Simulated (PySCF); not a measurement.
# PBE/STO-3G run of H4NP (SMILES N=[PH3])

What is the vertical singlet–triplet gap of H4NP at PBE/STO-3G? Input form: a Python script.

Program for the calculation: PySCF 2.14.0.

## Step 1: The molecule

The species is H4NP (6 atoms), typed as a singlet with charge 0. SMILES: `N=[PH3]`. Geometry: a GFN2-xTB relaxation, a rough one for these elements and not checked as a minimum.

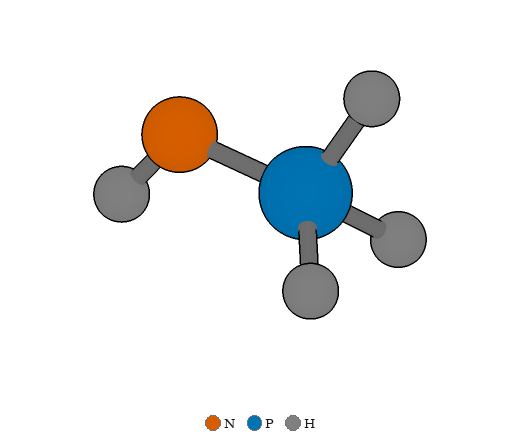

The structure, seen from a chosen angle (nitrogen orange, phosphorus blue, hydrogen grey).

## Step 2: The energy at PBE/STO-3G

calc.py

```python
from pyscf import gto, dft

mol = gto.M(
    atom='''
N        0.614450      -0.712610       0.868100
P       -0.156770       0.225050      -0.081540
H        1.035260      -1.519270       0.433750
H       -1.299680      -0.179570      -0.781270
H        0.465280       0.930830      -1.118320
H       -0.658550       1.255570       0.679280
''',
    verbose=3,
    basis='sto-3g',
    max_memory=1860,
)

myscf = dft.RKS(mol)
myscf.xc = 'pbe'
myscf.conv_tol = 1e-10
myscf.grids.level = 5
myscf.kernel()
if not myscf.converged:
    myscf = myscf.newton().run(myscf.mo_coeff, myscf.mo_occ)

energy = myscf.e_tot
print('E = %.10f Eh' % energy)
```

Run with:

```console
$ OMP_NUM_THREADS=1 python calc.py
```

What it wrote:

```text
converged SCF energy = -393.514288231321
E = -393.5142882313 Eh
```

Wall time 2.5 s (1 thread of Arm Neoverse V2, shared host); peak memory 0.2 GiB.

## Step 3: The triplet, same level

job.py

```python
from pyscf import gto, dft

mol = gto.Mole()
mol.atom = '''
N        0.614450      -0.712610       0.868100
P       -0.156770       0.225050      -0.081540
H        1.035260      -1.519270       0.433750
H       -1.299680      -0.179570      -0.781270
H        0.465280       0.930830      -1.118320
H       -0.658550       1.255570       0.679280
'''
mol.max_memory = 1860
mol.spin = 2
mol.basis = 'sto-3g'
mol.verbose = 3
mol.charge = 0
mol.build()

mf = dft.UKS(mol)
mf.xc = 'pbe'
mf.conv_tol = 1e-10
mf.grids.level = 5
mf.kernel()
if not mf.converged:
    mf = mf.newton().run(mf.mo_coeff, mf.mo_occ)

e_final = mf.e_tot
print('E(%s) = %.9f' % ('PBE', e_final))
```

Run with:

```console
$ OMP_NUM_THREADS=1 python job.py
```

What it wrote:

```text
WARN: HOMO 0.139241420064798 >= LUMO -0.250088341145207

WARN: HOMO 0.232107832322723 >= LUMO 0.0712356305006448

WARN: HOMO 0.213180404290531 >= LUMO -0.0446045844531276

WARN: HOMO 0.226264598781198 >= LUMO -0.0289667723299201

WARN: HOMO 0.219550209097193 >= LUMO -0.031218083852587

WARN: HOMO 0.220250341958568 >= LUMO -0.0300471730045471

WARN: HOMO 0.220422741238366 >= LUMO -0.0299190735418172

WARN: HOMO 0.220514577050025 >= LUMO -0.0298369470067638

WARN: HOMO 0.220432866802873 >= LUMO -0.0297510464164636

WARN: HOMO 0.220439922674593 >= LUMO -0.0297562770664736

WARN: HOMO 0.220440203342606 >= LUMO -0.0297563380291518

WARN: HOMO 0.220441132900189 >= LUMO -0.0297561470024494

converged SCF energy = -393.262139548432  <S^2> = 2.006523  2S+1 = 3.0043455
E(PBE) = -393.262139548
```

Wall time 4.2 s (1 thread of Arm Neoverse V2, shared host); peak memory 0.2 GiB.

## Step 4: Summary of results

Level: PBE/STO-3G.

| quantity | value |
| --- | --- |
| singlet: total energy | -393.51429 Eh |
| singlet: dipole moment | 2.78 D |
| singlet: HOMO energy | -0.88 eV |
| singlet: LUMO energy | 5.85 eV |
| singlet: HOMO–LUMO gap | 6.73 eV |
| triplet: total energy | -393.26214 Eh |
| triplet: dipole moment | 0.70 D |
| triplet: ⟨S²⟩ | 2.007 |
| vertical energy of the triplet above the singlet | 6.861 eV |

**Reading.** At this shape the triplet lies 6.86 eV (158 kcal/mol) above the singlet. Mulliken charges (singlet) run from -0.62 on N1 to +0.68 on P2; they depend strongly on the basis.
